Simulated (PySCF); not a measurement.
NMR shielding calculation of CHNS

The run: NMR shielding calculation of CHNS (Thiocyanic Acid). Method and program: GIAO WP04/pcSseg-2 NMR shielding, non-relativistic, IEF-PCM chloroform (PySCF 2.14.0).

The geometry comes from this level: PBE0-D3(BJ)/def2-TZVP.

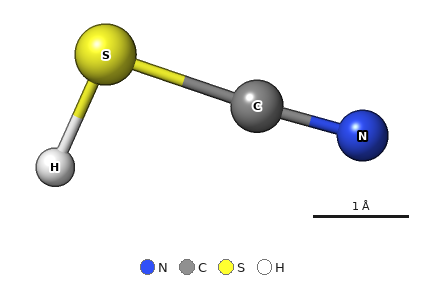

Figure 1. The input geometry (ball-and-stick view, seen at a tilt).

**The input**
```
{"job": {"kind": "nmr", "xc": "WP04", "basis": "pcSseg-2", "pop": false, "solvent": "chloroform"}, "charge": 0, "multiplicity": 1}
N      1.770170    -0.088197    -0.447714
C      0.631720     0.099575    -0.429261
S     -1.016161     0.444815    -0.472800
H     -1.347705    -0.481530     0.445133
```

The first line tells a small driver script what to run in PySCF; the rest is the geometry in Å.

Hardware: 1 CPU thread, shared host.

Command:
```bash
OMP_NUM_THREADS=1 python <driver script> task.json out
```

**What the program printed**
```
coarse grid: 4392 points
cycle   1  E = -497.5102298269  dE =  3.694e-01  |g| = 5.872e-01  |ddm| = 1.606e+00
cycle   2  E = -497.1773540442  dE =  3.329e-01  |g| = 1.294e+00  |ddm| = 9.583e-01
cycle   3  E = -497.5761959217  dE = -3.988e-01  |g| = 1.927e-01  |ddm| = 7.201e-01
cycle   4  E = -497.5844055979  dE = -8.210e-03  |g| = 3.705e-02  |ddm| = 1.366e-01
cycle   5  E = -497.5847108157  dE = -3.052e-04  |g| = 1.864e-02  |ddm| = 3.962e-02
cycle   6  E = -497.5847899236  dE = -7.911e-05  |g| = 1.803e-03  |ddm| = 1.550e-02
cycle   7  E = -497.5847905603  dE = -6.367e-07  |g| = 4.596e-04  |ddm| = 1.450e-03
final grid: 39320 points
cycle   8  E = -497.5967826138  dE = -2.477e-05  |g| = 2.682e-03  |ddm| = 2.394e-02
cycle   9  E = -497.5967814663  dE =  1.147e-06  |g| = 3.303e-03  |ddm| = 4.205e-03
cycle  10  E = -497.5967841989  dE = -2.733e-06  |g| = 2.400e-04  |ddm| = 2.646e-03
cycle  11  E = -497.5967842005  dE = -1.646e-09  |g| = 2.463e-04  |ddm| = 2.647e-04
cycle  12  E = -497.5967842119  dE = -1.138e-08  |g| = 9.001e-05  |ddm| = 1.358e-04
cycle  13  E = -497.5967842136  dE = -1.688e-09  |g| = 5.713e-06  |ddm| = 4.181e-05
cycle  14  E = -497.5967842136  dE = -5.343e-12  |g| = 8.998e-07  |ddm| = 4.337e-06
```

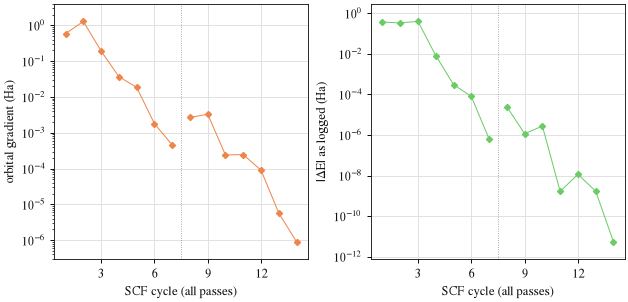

Figure 2. Convergence of the self-consistent field: orbital gradient and size of the energy change against the SCF cycle. The dotted line marks the change from a coarse to the final integration grid. The first 7 cycles use a coarse grid, the final grid takes over at cycle 8, and the field converges after 14 cycles in all.

```
converged SCF energy = -497.5967842136

GIAO shielding tensors (ppm)
atom      isotropic    diamagn.    paramagn.     s11        s22        s33       span
  0 N      -58.668     328.754    -387.423   -267.781   -197.622    289.399    557.181
  1 C       56.396     262.764    -206.368    -70.984    -47.773    287.944    358.928
  2 S      546.985    1058.299    -511.314    330.190    492.633    818.132    487.943
  3 H       27.798      29.465      -1.667     21.046     25.807     36.541     15.495
```

**Summary**

- outcome: converged
- total energy: −497.596784 hartree
- HOMO: −9.25 eV
- LUMO: −2.88 eV
- dipole moment: 4.48 D
- isotropic shielding, N: −58.7 ppm
- isotropic shielding, C: 56.4 ppm
- isotropic shielding, S: 547.0 ppm
- isotropic shielding, H: 27.8 ppm
- wall time: 2.6 s
- peak memory: 0.45 GiB

Hardware: one thread of Intel Xeon 6975P-C. The machine was shared with other jobs.
